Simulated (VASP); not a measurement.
The system is CdBr2, space group Fm-3m.

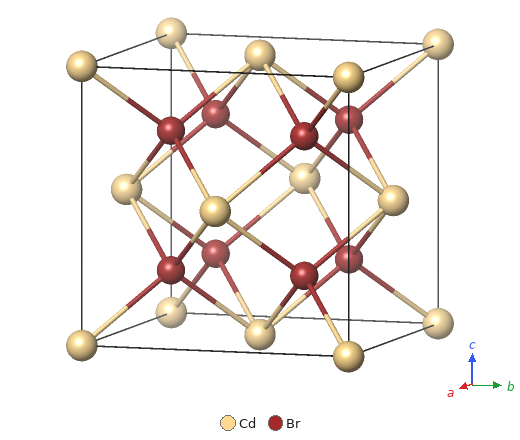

The structure (cadmium orange, bromine red). Some periodic images of atoms are drawn too.

Symmetry: Fm-3m, No. 225, cubic system. The conventional cell has a = 6.989 Å, b = 6.989 Å, c = 6.989 Å, α = 90.00°, β = 90.00°, γ = 90.00°. Cd has 8 Br at 3.03 Å nearest. Br has 4 Cd at 3.03 Å nearest. Farther neighbours and most contacts between anions are not listed.

```cif
data_structure
_symmetry_space_group_name_H-M 'P 1'
_symmetry_Int_Tables_number 1
_cell_length_a 4.9421
_cell_length_b 4.9421
_cell_length_c 4.9421
_cell_angle_alpha 60.000
_cell_angle_beta 60.000
_cell_angle_gamma 60.000
_cell_volume 85.35
loop_
_atom_site_label
_atom_site_type_symbol
_atom_site_fract_x
_atom_site_fract_y
_atom_site_fract_z
_atom_site_occupancy
Cd1 Cd 0.00000 0.00000 0.00000 1
Br2 Br 0.25000 0.25000 0.25000 1
Br3 Br 0.75000 0.75000 0.75000 1
```

Level of theory: PBE; plane waves and PAW (Cd, Br); invented cell, in VASP 6.6.1. Settings: PAW datasets (Cd, Br), PAW release PBE 64, 8×8×8 k-mesh, points per path segment 16, ENCUT 400 eV, ISMEAR 0, SIGMA 0.02 eV. Where a small direct gap sets a mass, a semilocal functional that makes the gap too small makes the mass too light; phonons, excitons and temperature are left out.

Q: Give the electronic bands at this level of theory.

The 26 valence electrons fill 13 bands exactly, which allows a gap. On this path the gap is indirect, 0.25 eV, with the valence top at X and the conduction bottom at Γ. The least direct gap is 1.14 eV.

Electronic bands along the path, in eV, zero at the valence-band top; v1 is the highest filled band, c1 the lowest empty one:

```tsv
point	v4	v3	v2	v1	c1	c2	c3	c4
Γ	-2.08	-0.89	-0.89	-0.89	0.25	4.75	4.75	4.75
X	-3.35	-0.17	-0.17	0.00	1.87	5.14	7.93	8.40
W	-2.02	-2.02	-0.15	-0.02	2.44	6.39	6.83	6.83
K	-3.06	-0.95	-0.55	-0.06	2.34	6.29	6.93	7.65
Γ	-2.08	-0.89	-0.89	-0.89	0.25	4.75	4.75	4.75
L	-2.14	-2.14	-1.51	-1.51	2.90	6.81	6.81	6.91
U	-3.06	-0.95	-0.55	-0.06	2.34	6.29	6.93	7.65
W	-2.02	-2.02	-0.15	-0.02	2.44	6.39	6.83	6.83
L	-2.14	-2.14	-1.51	-1.51	2.90	6.81	6.81	6.91
K	-3.06	-0.95	-0.55	-0.06	2.34	6.29	6.93	7.65
jump to U	-3.06	-0.95	-0.55	-0.06	2.34	6.29	6.93	7.65
X	-3.35	-0.17	-0.17	0.00	1.87	5.14	7.93	8.40
```

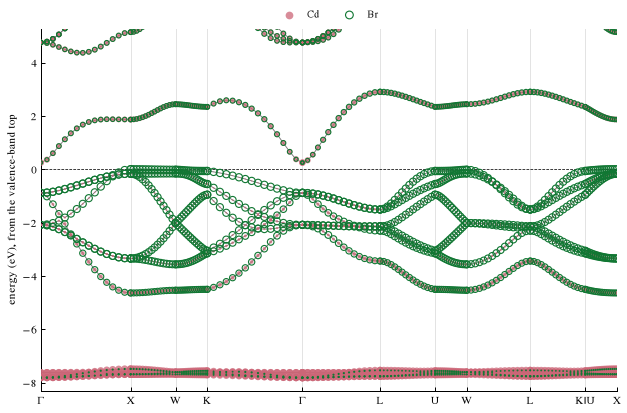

Electronic bands along the path; dots are coloured as in the legend, and their area grows with the weight.

Wall times in the study that this comes from, which may hold more runs than are used here (VASP, CdBr2, 3 atoms, cutoff 400 eV), all on 4 MPI ranks of AMD EPYC 7R43 (Zen 3), shared host:

| run | level | k-mesh | runs | wall time |
| --- | --- | --- | --- | --- |
| relaxation of atoms | PBE | 8×8×8 | 5 | 14 to 23 s each |
| SCF and bands | PBE | 10×10×10 | 1 | 90 s |
| SCF and bands | PBE | 8×8×8 | 6 | 24 to 69 s each |
| SCF and bands | PBE, spin-orbit | 8×8×8 | 2 | 1.7 to 3.4 min each |
| DFPT phonons and dielectric response | PBE | 10×10×10 | 1 | 6 min |
| SCF | PBE | 4×4×4 | 1 | 5.8 s |
| SCF and bands | HSE06 | 4×4×4 | 1 | 16 min |

[Lines on the potential files, build, host, timing and source positions are cut from VASP's logs without a mark.]

[Logs are printed without paths, hosts, clocks, repeated set-up lines and the standing remarks that a program may print on its own settings, such as how far it seeks lower states.]

[Hosts, paths, dates, database ids (printed as entryN), source tags and the programs' standing remarks are cut or masked in the printed files.]

[In band tables of VASP the shares of atoms and orbitals are scaled to a sum of 1 inside the atoms' spheres.]
